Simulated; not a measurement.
# H4O2Sn: the cost of one run

All numbers below are computed with an electronic-structure code (RKS PBE0-D4/def2-SVP).

## Step 1: The system as given

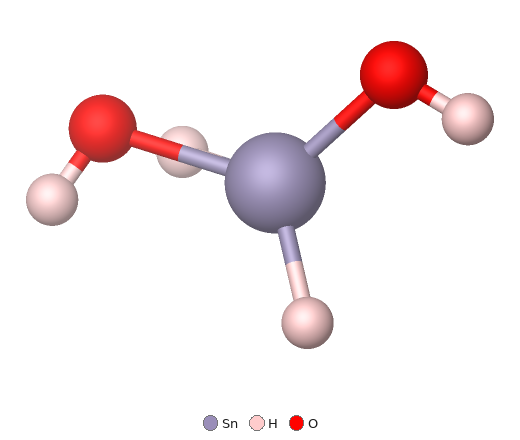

The starting structure, seen from a chosen angle (tin purple, hydrogen pink, oxygen red).

Coordinates:

```xyz
7

Sn    0.0000    0.0000    0.0000
H     1.0906    0.0000    1.6043
O     2.0665    0.0000    0.6288
H     2.3829   -0.9521    0.5121
O    -0.9232    1.5994   -0.6527
H    -1.8810    1.3686   -0.8751
H    -0.8195   -1.4198   -0.5794
```

## Step 2: Pulling towards end A

Springs on the bonds that form and break draw the guess towards this end; the thresholds are loose.

File input.yaml:

```yaml
crystal:
  periodic: [false, false, false]
  atoms:
    - { symbol: Sn, position_ang: [0.0, 0.0, 0.0] }
    - { symbol: H, position_ang: [1.0906, 0.0, 1.6043] }
    - { symbol: O, position_ang: [2.0665, 0.0, 0.6288] }
    - { symbol: H, position_ang: [2.3829, -0.9521, 0.5121] }
    - { symbol: O, position_ang: [-0.9232, 1.5994, -0.6527] }
    - { symbol: H, position_ang: [-1.881, 1.3686, -0.8751] }
    - { symbol: H, position_ang: [-0.8195, -1.4198, -0.5794] }
basis:
  gaussian: { orbitals: def2-SVP }
hamiltonian:
  xc: pbe0
  dispersion: d4
relax:
  f_tol: 0.15
  max_steps: 25
  restrain:
    - { distance: [1, 2], at: 2.21, k: 30.0 }
    - { distance: [0, 1], at: 1.74, k: 30.0 }
    - { distance: [0, 2], at: 1.96, k: 30.0 }
```

The run is started by

```console
> dft run input.yaml --threads 1 --pin off --max-ram 2048MiB --backend cpu --events-out ev --progress --plain --runs-dir out
```

**Question.** How long does this run take on 1 thread of Arm Neoverse N1, shared host, and how much memory does it need?

About 73 s, with a peak of 0.14 GiB.
